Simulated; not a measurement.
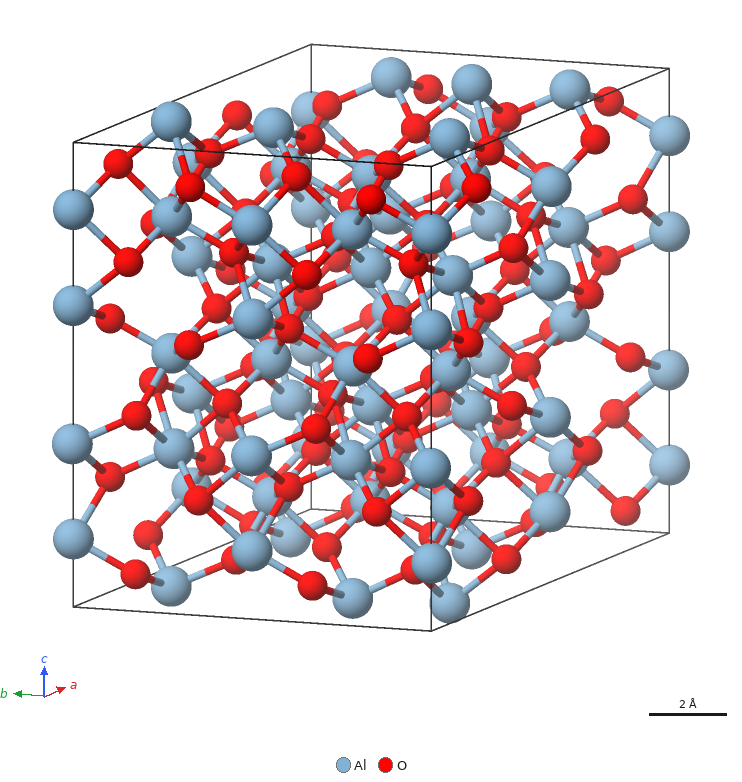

*The starting structure (ball-and-stick view of the cell of the calculation, seen at an oblique angle). An atom can appear more than once, as a periodic image.*

# Geometry relaxation of Al₄₈O₇₁ (part 1 of 3)

Al₄₈O₇₁ (defect cell, 119 atoms in the cell), computed with DFT, PBEsol, PAW, plane waves.

The input
```yaml
crystal:
  lattice:
    - [9.547862, 0.000000, 0.000000]
    - [-4.773931, 8.268691, 0.000000]
    - [0.000000, 0.000000, 13.013576]
  atoms:
    - { symbol: Al, position: [0.335615, 0.169457, 0.185915] }
    - { symbol: Al, position: [0.334156, 0.665283, 0.184013] }
    - { symbol: Al, position: [0.833263, 0.169797, 0.186370] }
    - { symbol: Al, position: [0.836034, 0.665821, 0.183894] }
    - { symbol: Al, position: [0.164787, 0.328901, 0.018679] }
    - { symbol: Al, position: [0.167495, 0.837468, 0.017630] }
    - { symbol: Al, position: [0.669859, 0.332166, 0.018215] }
    - { symbol: Al, position: [0.666969, 0.835855, 0.018618] }
    - { symbol: Al, position: [0.162093, 0.332358, 0.316557] }
    - { symbol: Al, position: [0.166272, 0.829121, 0.314631] }
    - { symbol: Al, position: [0.663880, 0.328867, 0.318048] }
    - { symbol: Al, position: [0.665253, 0.834004, 0.313813] }
    - { symbol: Al, position: [0.164243, 0.327519, 0.518596] }
    - { symbol: Al, position: [0.166865, 0.835774, 0.519696] }
    - { symbol: Al, position: [0.665330, 0.330118, 0.518971] }
    - { symbol: Al, position: [0.661609, 0.829784, 0.518441] }
    - { symbol: Al, position: [0.996998, 0.000318, 0.351650] }
    - { symbol: Al, position: [0.997834, 0.500619, 0.351645] }
    - { symbol: Al, position: [0.500864, 0.000485, 0.354511] }
    - { symbol: Al, position: [0.503950, 0.499984, 0.354203] }
    - { symbol: Al, position: [0.997264, 0.997427, 0.147219] }
    - { symbol: Al, position: [0.998276, 0.499139, 0.146964] }
    - { symbol: Al, position: [0.502404, 0.002520, 0.150586] }
    - { symbol: Al, position: [0.499313, 0.501565, 0.148664] }
    - { symbol: Al, position: [0.998468, 0.998696, 0.649178] }
    - { symbol: Al, position: [0.005052, 0.501315, 0.644707] }
    - { symbol: Al, position: [0.502972, 0.002495, 0.648457] }
    - { symbol: Al, position: [0.500084, 0.501184, 0.650551] }
    - { symbol: Al, position: [0.001523, 0.000239, 0.855008] }
    - { symbol: Al, position: [0.998125, 0.499462, 0.848130] }
    - { symbol: Al, position: [0.502244, 0.998879, 0.851008] }
    - { symbol: Al, position: [0.496202, 0.495884, 0.850800] }
    - { symbol: Al, position: [0.333323, 0.161981, 0.686691] }
    - { symbol: Al, position: [0.338300, 0.667186, 0.685758] }
    - { symbol: Al, position: [0.830013, 0.168699, 0.685061] }
    - { symbol: Al, position: [0.829072, 0.666440, 0.687794] }
    - { symbol: Al, position: [0.335778, 0.168969, 0.481136] }
    - { symbol: Al, position: [0.330307, 0.665960, 0.481164] }
    - { symbol: Al, position: [0.833180, 0.168222, 0.481908] }
    - { symbol: Al, position: [0.834862, 0.665311, 0.479708] }
    - { symbol: Al, position: [0.331049, 0.168596, 0.981713] }
    - { symbol: Al, position: [0.333199, 0.662241, 0.978979] }
    - { symbol: Al, position: [0.834856, 0.167742, 0.980380] }
    - { symbol: Al, position: [0.834859, 0.666693, 0.980733] }
    - { symbol: Al, position: [0.167729, 0.332396, 0.811641] }
    - { symbol: Al, position: [0.166650, 0.835736, 0.813899] }
    - { symbol: Al, position: [0.670646, 0.336244, 0.814077] }
    - { symbol: Al, position: [0.665161, 0.834125, 0.813464] }
    - { symbol: O, position: [0.155320, 0.000113, 0.247165] }
    - { symbol: O, position: [0.153577, 0.500192, 0.251669] }
    - { symbol: O, position: [0.653522, 0.998313, 0.250219] }
    - { symbol: O, position: [0.656564, 0.503058, 0.250189] }
    - { symbol: O, position: [0.329881, 0.009779, 0.084553] }
    - { symbol: O, position: [0.331505, 0.511955, 0.084259] }
    - { symbol: O, position: [0.834435, 0.012299, 0.081993] }
    - { symbol: O, position: [0.837396, 0.516127, 0.080335] }
    - { symbol: O, position: [0.996266, 0.149785, 0.249880] }
    - { symbol: O, position: [0.000226, 0.650043, 0.247281] }
    - { symbol: O, position: [0.501802, 0.152873, 0.248524] }
    - { symbol: O, position: [0.498209, 0.652734, 0.248848] }
    - { symbol: O, position: [0.347503, 0.344827, 0.251052] }
    - { symbol: O, position: [0.344177, 0.845213, 0.250541] }
    - { symbol: O, position: [0.845929, 0.351329, 0.248417] }
    - { symbol: O, position: [0.845878, 0.846216, 0.250663] }
    - { symbol: O, position: [0.183488, 0.166392, 0.084969] }
    - { symbol: O, position: [0.180335, 0.664957, 0.081079] }
    - { symbol: O, position: [0.682734, 0.163813, 0.081841] }
    - { symbol: O, position: [0.680485, 0.663497, 0.086993] }
    - { symbol: O, position: [0.177171, 0.014216, 0.582776] }
    - { symbol: O, position: [0.181221, 0.517363, 0.585862] }
    - { symbol: O, position: [0.677849, 0.010856, 0.581395] }
    - { symbol: O, position: [0.165143, 0.177758, 0.417611] }
    - { symbol: O, position: [0.168193, 0.681888, 0.419023] }
    - { symbol: O, position: [0.665842, 0.178334, 0.418980] }
    - { symbol: O, position: [0.665651, 0.680979, 0.415629] }
    - { symbol: O, position: [0.009444, 0.328096, 0.416299] }
    - { symbol: O, position: [0.013539, 0.832421, 0.417449] }
    - { symbol: O, position: [0.515486, 0.332996, 0.417608] }
    - { symbol: O, position: [0.517009, 0.835431, 0.417122] }
    - { symbol: O, position: [0.013607, 0.177173, 0.916865] }
    - { symbol: O, position: [0.011766, 0.680934, 0.917599] }
    - { symbol: O, position: [0.517233, 0.180571, 0.915903] }
    - { symbol: O, position: [0.510320, 0.676430, 0.916183] }
    - { symbol: O, position: [0.999046, 0.346857, 0.748903] }
    - { symbol: O, position: [0.002152, 0.847292, 0.749747] }
    - { symbol: O, position: [0.500826, 0.344894, 0.751112] }
    - { symbol: O, position: [0.497010, 0.848436, 0.750236] }
    - { symbol: O, position: [0.484927, 0.316617, 0.085275] }
    - { symbol: O, position: [0.484829, 0.817094, 0.082367] }
    - { symbol: O, position: [0.983073, 0.320589, 0.084577] }
    - { symbol: O, position: [0.984777, 0.815979, 0.083127] }
    - { symbol: O, position: [0.487589, 0.164540, 0.584924] }
    - { symbol: O, position: [0.489947, 0.669248, 0.582983] }
    - { symbol: O, position: [0.988629, 0.169794, 0.580206] }
    - { symbol: O, position: [0.989222, 0.669382, 0.583060] }
    - { symbol: O, position: [0.334984, 0.318550, 0.582864] }
    - { symbol: O, position: [0.330943, 0.819519, 0.581972] }
    - { symbol: O, position: [0.837062, 0.323248, 0.583845] }
    - { symbol: O, position: [0.836065, 0.819734, 0.585260] }
    - { symbol: O, position: [0.320661, 0.488196, 0.415749] }
    - { symbol: O, position: [0.317811, 0.986212, 0.418609] }
    - { symbol: O, position: [0.818603, 0.484926, 0.417447] }
    - { symbol: O, position: [0.819353, 0.988481, 0.416993] }
    - { symbol: O, position: [0.319266, 0.331282, 0.918159] }
    - { symbol: O, position: [0.321479, 0.832574, 0.917377] }
    - { symbol: O, position: [0.819101, 0.333915, 0.916213] }
    - { symbol: O, position: [0.813492, 0.831086, 0.916545] }
    - { symbol: O, position: [0.349866, 0.003394, 0.750456] }
    - { symbol: O, position: [0.346656, 0.496796, 0.750503] }
    - { symbol: O, position: [0.849025, 0.001541, 0.750195] }
    - { symbol: O, position: [0.845034, 0.496390, 0.751570] }
    - { symbol: O, position: [0.149362, 0.148857, 0.750730] }
    - { symbol: O, position: [0.153331, 0.652843, 0.748256] }
    - { symbol: O, position: [0.651950, 0.154619, 0.746584] }
    - { symbol: O, position: [0.650126, 0.651894, 0.750435] }
    - { symbol: O, position: [0.167893, 0.488085, 0.917595] }
    - { symbol: O, position: [0.164909, 0.983660, 0.919623] }
    - { symbol: O, position: [0.664227, 0.485049, 0.916575] }
    - { symbol: O, position: [0.667534, 0.985976, 0.917937] }
  symmetry: { detect: false }
kpoints:
  mp_grid: { grid: [1, 1, 1], shift: [0.25, 0.25, 0.25] }
hamiltonian:
  xc: pbesol
scf:
  occupations: { method: fermi_dirac, width: 0.01 }
relax:
  f_tol: 0.03
  max_steps: 80
  escape_saddle: false
  adjacent_minimum: "off"
output:
  forces: true
  eigenvalues: true
  populations: true
```

Run on 1 × NVIDIA H100 80GB HBM3, 4 threads of AMD EPYC, 65 GiB of memory available, shared host.

Command:
```bash
dft run in.yaml --threads 4 --pin off --max-ram 61750MiB --runs-dir r --events-out ev --progress --plain --backend cuda --devices 0, --max-vram 37GiB
```

What the program printed
```
Pseudopotentials: kind: paw
Functional definition: PBEsol
  exchange = pbesol_x
  correlation = pbesol_c
Crystal: 119 atoms, lattice volume = 1027.400 Å³
Basis set: ecut = 420 eV, 20023 PW (Γ), exchange–correlation on 128×128×180 points (8 copies of the dense FFT grid, shifted against one another)
Bands: 404, of which v1, the nominal top of the filled ones, is band 285 counted from 1 (284 counted from 0)
Symmetry: 1 space group operations
k-points: 1
Non-local potential: Al, projectors of the file, l = 0: 2, l = 1: 2, l = 2: 1
Non-local potential: O, projectors of the file, l = 0: 2, l = 1: 2, l = 2: 1
PAW form: soft (Blöchl's): semilocal exchange-correlation on the pseudo side does not see the compensation charge
PAW frozen core: Al, regenerated for the run's functional, and the local potential with it (the file was generated under x = pbe(κ = 0.804, μ = 0.2195149727645171), c = pbe(β = 0.06672455060314922))
PAW frozen core: O, regenerated for the run's functional, and the local potential with it (the file was generated under x = pbe(κ = 0.804, μ = 0.2195149727645171), c = pbe(β = 0.06672455060314922))
PAW one-centre angular grid: Al, 110 points (default); XC on 64 Gauss nodes
PAW one-centre angular grid: O, 110 points (default); XC on 64 Gauss nodes
Initial density: superposition of atomic densities (neutral atoms: chi_scale 0, normalization atom), corrected by the library's trained network
Initial wavefunctions: pseudopotential atomic-orbital guess
Functional: x = pbesol(κ = 0.804, μ = 0.12345679012345678), c = pbesol(β = 0.046)
SCF iter   1: F=—  HF=-65180.255801 eV  |F-HF|=—  |Δ(HF+E_count)|=         —  Δρ=1.62e-2  dr2=2.17e0  ethr=1.77e-3  ⟨swp⟩=7.0  Hψ=1950  notcnv=0  defer=41
preconditioner: auto → Resta (q_TF=auto, 2.473 Å⁻¹)  ε∞=3.6  [insulator: Δε(μ)=4.167 eV  Ē_g=17.126 eV  σ=0.010 eV  W_gap=1.00  n_scr=250 (ndim 8)  ℏωp=27.7 eV  f_vac=0.000  D(μ)=0.00/eV (n_scr^D=0)  ε∞_Penn≈3.6]
SCF iter   2: F=—  HF=-65179.596655 eV  |F-HF|=—  |Δ(HF+E_count)|=   6.59e-1  Δρ=2.38e-3  dr2=5.10e-2  ethr=3.81e-4  ⟨swp⟩=2.0  Hψ=646  notcnv=0  defer=115
SCF iter   3: F=—  HF=-65179.592224 eV  |F-HF|=—  |Δ(HF+E_count)|=   4.43e-3  Δρ=1.29e-3  dr2=1.69e-2  ethr=8.95e-6  ⟨swp⟩=4.0  Hψ=538  notcnv=0  defer=115
SCF iter   4: F=—  HF=-65179.591858 eV  |F-HF|=—  |Δ(HF+E_count)|=   3.66e-4  Δρ=2.45e-4  dr2=4.53e-4  ethr=2.97e-6  ⟨swp⟩=3.0  Hψ=633  notcnv=0  defer=115
SCF iter   5: F=—  HF=-65179.591812 eV  |F-HF|=—  |Δ(HF+E_count)|=   4.58e-5  Δρ=1.28e-4  dr2=1.24e-4  ethr=7.95e-8  ⟨swp⟩=3.0  Hψ=684  notcnv=0  defer=115
SCF iter   6: F=-65179.591790 eV  HF=-65179.591791 eV  |F-HF|=1.13e-6  |Δ(HF+E_count)|=   2.14e-5  Δρ=2.49e-5  dr2=5.08e-6  ethr=3.95e-9  ⟨swp⟩=15.0  Hψ=2907  notcnv=0
SCF 1 converged in 6 iterations: F = -65179.591790 eV  dr2 = 5.08e-6
  greatest PAW one-centre occupation: 0.860 electrons in one spin orbital (limit 2), on the O atom at site 114 (counted from 0), in its partial waves of l = 0
relax step   1: F+E_penalty+E_count = -65179.59178955 eV  Δ(F+E_penalty+E_count) = +0.000e0 eV  max|allowed force component| = 1.319e0 eV/Å  Δτ_max = 0.0000 Å  (6 SCF iters, dr2 threshold 2.25e-5 eV, accepted)
Initial density: handed on by an earlier stage of this run
Initial wavefunctions: those handed on with the density
iter 1 solved again at ethr=2.05e-5 eV; its pass at ethr=3.10e-3 eV (dr2=1.17e-1 eV) is discarded
SCF iter   1: F=—  HF=-65180.553534 eV  |F-HF|=—  |Δ(HF+E_count)|=         —  Δρ=3.11e-3  dr2=1.18e-1  ethr=2.05e-5  ⟨swp⟩=2.0  Hψ=1121  notcnv=0  defer=115
preconditioner: auto → Resta (q_TF=auto, 2.473 Å⁻¹)  ε∞=3.6  [insulator: Δε(μ)=4.248 eV  Ē_g=17.250 eV  σ=0.010 eV  W_gap=1.00  n_scr=250 (ndim 8)  ℏωp=27.7 eV  f_vac=0.000  D(μ)=0.00/eV (n_scr^D=0)  ε∞_Penn≈3.6]
SCF iter   2: F=—  HF=-65180.522993 eV  |F-HF|=—  |Δ(HF+E_count)|=   3.05e-2  Δρ=1.56e-3  dr2=3.10e-2  ethr=2.05e-5  ⟨swp⟩=3.0  Hψ=507  notcnv=0  defer=115
SCF iter   3: F=—  HF=-65180.515961 eV  |F-HF|=—  |Δ(HF+E_count)|=   7.03e-3  Δρ=6.05e-4  dr2=2.88e-3  ethr=5.44e-6  ⟨swp⟩=2.0  Hψ=507  notcnv=0  defer=115
SCF iter   4: F=—  HF=-65180.515228 eV  |F-HF|=—  |Δ(HF+E_count)|=   7.33e-4  Δρ=1.50e-4  dr2=2.30e-4  ethr=5.06e-7  ⟨swp⟩=2.0  Hψ=537  notcnv=0  defer=115
SCF iter   5: F=-65180.515172 eV  HF=-65180.515177 eV  |F-HF|=5.00e-6  |Δ(HF+E_count)|=   5.08e-5  Δρ=3.13e-5  dr2=1.09e-5  ethr=1.75e-8  ⟨swp⟩=15.0  Hψ=2347  notcnv=0
SCF 2 converged in 5 iterations: F = -65180.515172 eV  dr2 = 1.09e-5
  greatest PAW one-centre occupation: 0.859 electrons in one spin orbital (limit 2), on the O atom at site 114 (counted from 0), in its partial waves of l = 0
relax step   2: F+E_penalty+E_count = -65180.51517245 eV  Δ(F+E_penalty+E_count) = -9.234e-1 eV  max|allowed force component| = 9.315e-1 eV/Å  Δτ_max = 0.0562 Å  (5 SCF iters, dr2 threshold 1.00e-4 eV, accepted)
SCF iter   1: F=—  HF=-65181.150402 eV  |F-HF|=—  |Δ(HF+E_count)|=         —  Δρ=4.42e-3  dr2=2.25e-1  ethr=3.41e-4  ⟨swp⟩=4.0  Hψ=826  notcnv=0  defer=115
preconditioner: auto → Resta (q_TF=auto, 2.473 Å⁻¹)  ε∞=3.6  [insulator: Δε(μ)=4.359 eV  Ē_g=17.257 eV  σ=0.010 eV  W_gap=1.00  n_scr=250 (ndim 8)  ℏωp=27.7 eV  f_vac=0.000  D(μ)=0.00/eV (n_scr^D=0)  ε∞_Penn≈3.6]
SCF iter   2: F=—  HF=-65181.086061 eV  |F-HF|=—  |Δ(HF+E_count)|=   6.43e-2  Δρ=2.22e-3  dr2=5.79e-2  ethr=3.95e-5  ⟨swp⟩=2.0  Hψ=469  notcnv=0  defer=115
SCF iter   3: F=—  HF=-65181.068311 eV  |F-HF|=—  |Δ(HF+E_count)|=   1.78e-2  Δρ=8.07e-4  dr2=4.69e-3  ethr=1.02e-5  ⟨swp⟩=3.0  Hψ=511  notcnv=0  defer=115
SCF iter   4: F=—  HF=-65181.070212 eV  |F-HF|=—  |Δ(HF+E_count)|=   1.90e-3  Δρ=2.18e-4  dr2=3.91e-4  ethr=8.24e-7  ⟨swp⟩=2.0  Hψ=540  notcnv=0  defer=115
SCF iter   5: F=-65181.070132 eV  HF=-65181.070145 eV  |F-HF|=1.32e-5  |Δ(HF+E_count)|=   6.68e-5  Δρ=4.92e-5  dr2=2.27e-5  ethr=9.51e-9  ⟨swp⟩=16.0  Hψ=2426  notcnv=0
SCF 3 converged in 5 iterations: F = -65181.070132 eV  dr2 = 2.27e-5
relax step   3: F+E_penalty+E_count = -65181.07013188 eV  Δ(F+E_penalty+E_count) = -5.550e-1 eV  max|allowed force component| = 1.260e-1 eV/Å  Δτ_max = 0.0602 Å  (5 SCF iters, dr2 threshold 5.42e-5 eV, accepted)
SCF iter   1: F=—  HF=-65181.073100 eV  |F-HF|=—  |Δ(HF+E_count)|=         —  Δρ=6.76e-4  dr2=9.30e-3  ethr=1.44e-5  ⟨swp⟩=3.0  Hψ=766  notcnv=0  defer=115
preconditioner: auto → Resta (q_TF=auto, 2.473 Å⁻¹)  ε∞=3.6  [insulator: Δε(μ)=4.402 eV  Ē_g=17.243 eV  σ=0.010 eV  W_gap=1.00  n_scr=250 (ndim 8)  ℏωp=27.7 eV  f_vac=0.000  D(μ)=0.00/eV (n_scr^D=0)  ε∞_Penn≈3.6]
SCF iter   2: F=—  HF=-65181.070845 eV  |F-HF|=—  |Δ(HF+E_count)|=   2.26e-3  Δρ=3.29e-4  dr2=2.06e-3  ethr=1.63e-6  ⟨swp⟩=2.0  Hψ=466  notcnv=0  defer=115
SCF iter   3: F=—  HF=-65181.071013 eV  |F-HF|=—  |Δ(HF+E_count)|=   1.68e-4  Δρ=1.34e-4  dr2=1.60e-4  ethr=3.61e-7  ⟨swp⟩=2.0  Hψ=507  notcnv=0  defer=115
SCF iter   4: F=—  HF=-65181.074039 eV  |F-HF|=—  |Δ(HF+E_count)|=   3.03e-3  Δρ=3.96e-5  dr2=1.33e-5  ethr=2.81e-8  ⟨swp⟩=2.0  Hψ=557  notcnv=0  defer=115
SCF iter   5: F=-65181.074035 eV  HF=-65181.074036 eV  |F-HF|=5.97e-7  |Δ(HF+E_count)|=   3.04e-6  Δρ=1.09e-5  dr2=8.65e-7  ethr=1.74e-10  ⟨swp⟩=14.0  Hψ=2202  notcnv=0
SCF 4 converged in 5 iterations: F = -65181.074035 eV  dr2 = 8.65e-7
relax step   4: F+E_penalty+E_count = -65181.07403499 eV  Δ(F+E_penalty+E_count) = -3.903e-3 eV  max|allowed force component| = 1.114e-1 eV/Å  Δτ_max = 0.0258 Å  (5 SCF iters, dr2 threshold 9.91e-7 eV, accepted)
```

The PBEsol relaxation behind this (119 atoms in its input) took 12 s (wall time) on one NVIDIA H100 GPU, with 4 threads of AMD EPYC 7R13. The machine was shared, and the program was a development build.
